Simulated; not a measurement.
## Electronic structure of H₅Si₃ (doublet) in real space

Input file:

```
crystal:
  periodic: [false, false, false]
  atoms:
    - {symbol: Si, position_ang: [-0.168502, -0.248802, 1.053086]}
    - {symbol: Si, position_ang: [0.523899, 0.537135, -0.979690]}
    - {symbol: Si, position_ang: [-1.805164, -0.821804, -0.569728]}
    - {symbol: H, position_ang: [0.428106, 1.985680, -1.320368]}
    - {symbol: H, position_ang: [0.728561, -1.298935, 1.619254]}
    - {symbol: H, position_ang: [-0.781759, -0.021423, -1.771215]}
    - {symbol: H, position_ang: [1.601051, -0.151893, -1.746825]}
    - {symbol: H, position_ang: [-0.440531, 0.832431, 2.045526]}
basis:
  gaussian:
    orbitals: def2-TZVPD
magnetization:
  spin_polarized: true
  initial_magnetization: 1
hamiltonian:
  xc: pbe0
output:
  forces: true
  orbitals: {seedname: orbitals}
```

Launched as:

```sh
dft run input.yaml --threads 1 --pin off --max-ram 2610MiB --events-out events.jsonl --progress --plain --runs-dir runs
```

Geometry: PBE0-D3(BJ)/def2-SVP.

Level of theory: isolated molecule in a Gaussian basis; Kohn-Sham density functional theory, functional PBE0.

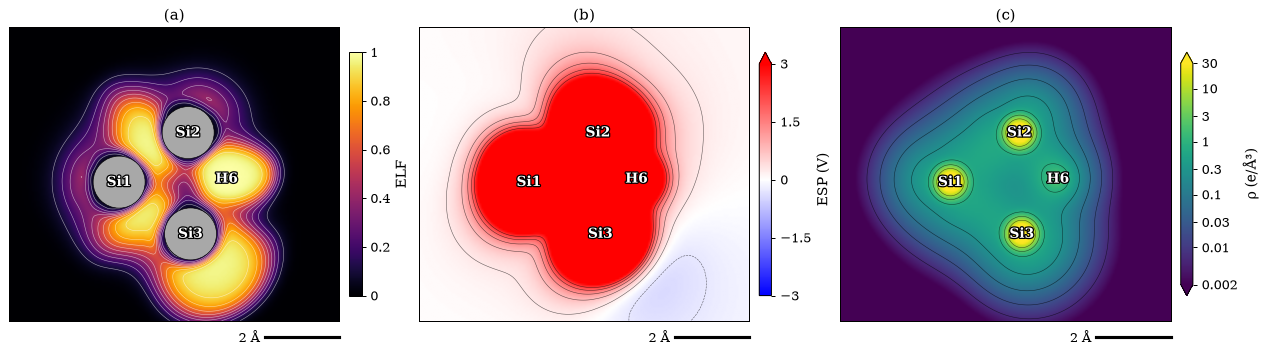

Figure 1. (a) ELF; (b) molecular electrostatic potential; (c) total electron density on the plane of atoms Si1, Si2 and H6. Grey discs cover the atomic cores in the ELF map.

Question: Read the bonding off the picture.

Answer: Atoms in the plane: Si and H.
Si–Si (2.29 Å): ρ at the midpoint is about 0.63 e/Å³; the ELF peaks at about 0.95 between the atoms; a shared electron pair.
Si–Si (2.37 Å): ρ is about 0.55 e/Å³ halfway; the ELF peaks at about 0.90 between the atoms: a covalent bond.
The ELF also peaks beside Si3, away from the bonds: non-bonding electrons, paired or unpaired.
In this plane, outside the dense part of the molecule, the potential is most negative (−0.4 V) near Si3.

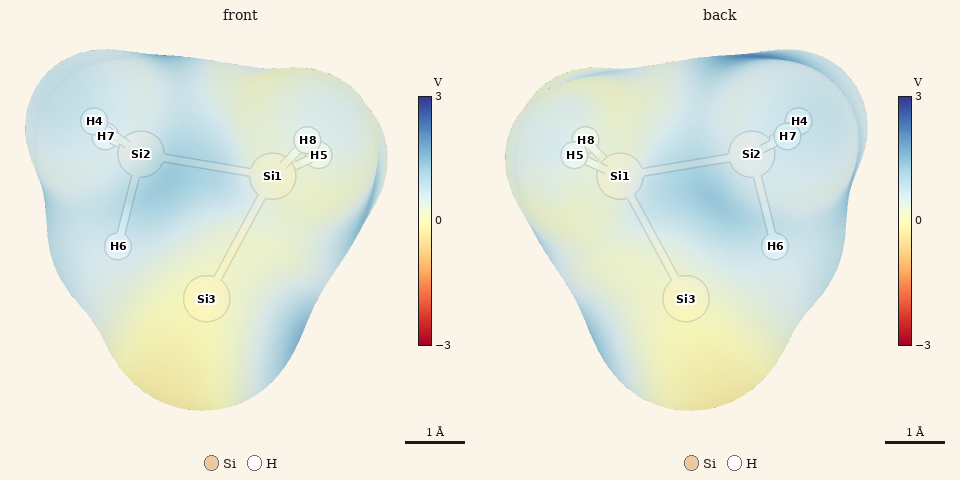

Figure 2. The molecular electrostatic potential painted on the density surface at 0.004 e/bohr³, seen from the front and from behind; red is negative and blue positive.

Question: Where is the surface potential most negative and most positive?

Answer: The most negative region (about −0.2 V) lies over Si3, the most positive (about +2.1 V, or +48 kcal/mol for a unit charge) over Si2.

Question: What dipole moment does the calculation give?

Answer: Its dipole moment is 1.12 D.

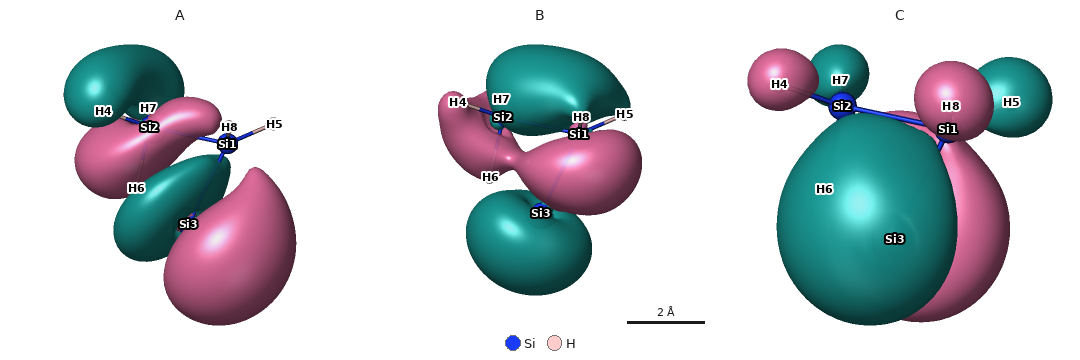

Figure 3. Three frontier orbitals at ±0.06 Å⁻³ᐟ² (teal and pink are the two phases), in no order.

Question: Which picture is the HOMO−1, the HOMO and the LUMO? All are α orbitals.

Answer: B is the HOMO−1 (α) (−6.50 eV). By Hirshfeld shares it lies mainly on Si3 (about 45 %), Si1 (about 30 %) and Si2 (about 15 %). C is the HOMO (α) (−5.66 eV). By Hirshfeld shares it lies mainly on Si3 (about 70 %). A is the LUMO (α) (−1.45 eV). Its weight (Hirshfeld) is mainly on Si3 (about 55 %), Si2 (about 20 %), Si1 (about 5 %) and H6 (about 5 %).

Question: What is the gap between the highest occupied and lowest empty α orbitals?

Answer: 4.21 eV between the orbital energies.

Cost: the run behind this (8 atoms in its input) took 13 s of wall time on one thread of Intel Xeon Platinum 8259CL (Skylake/Cascade Lake). The host was shared with other jobs. The program was a development build.
